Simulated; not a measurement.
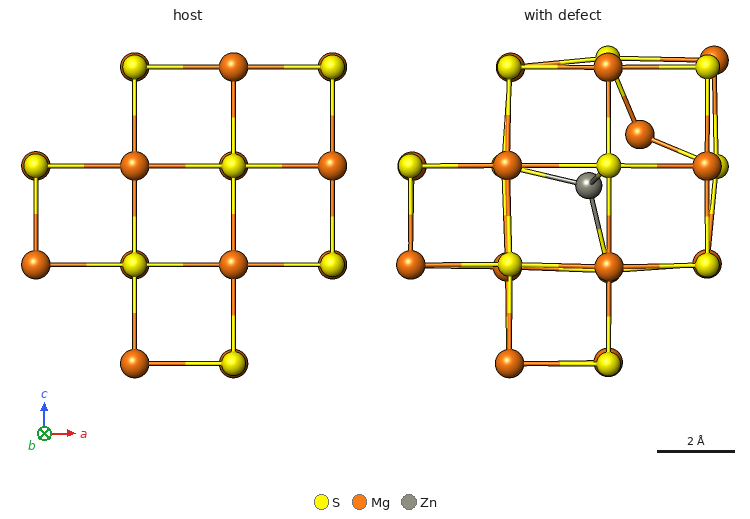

Left: perfect MgS. Right: the same region with one point defect, after relaxing the atoms in a supercell of 64 sites. The picture is a ball-and-stick view of the atoms within 5.4 Å of one point, in a slice 5.0 Å thick across the line of sight, seen along the b axis.

Method: DFT, PBEsol, PAW, plane waves. Set-up: plane-wave cutoff 420 eV; k-point mesh 1 × 1 × 1; mesh shifted by (0.25, 0.25, 0.25); no spin polarisation. Fermi-Dirac smearing of 0.01 eV. The axes drawn are those of the host's conventional cell.

### What kind of defect was made?

An extra zinc atom is put between the host's atoms (an interstitial).

The charge state of the cell is 0.

### How does the lattice respond?

The Zn atom starts with 4 S at 2.24 to 2.25 Å, 4 Mg at 2.24 to 2.25 Å around its place and ends with 1 Mg at 2.32 Å, 3 S at 2.35 Å. Of the host's atoms, a magnesium atom moves furthest from its site, by 1.43 Å. The Zn atom itself moves 1.36 Å from where it was put.

Timing: a run of the PBEsol relaxation behind this (65 atoms in its input) needed 8.1 s of wall time on one NVIDIA GB200 GPU, with 8 threads of Arm Neoverse V2. The machine was shared, so the time is rough. The program was a development build.
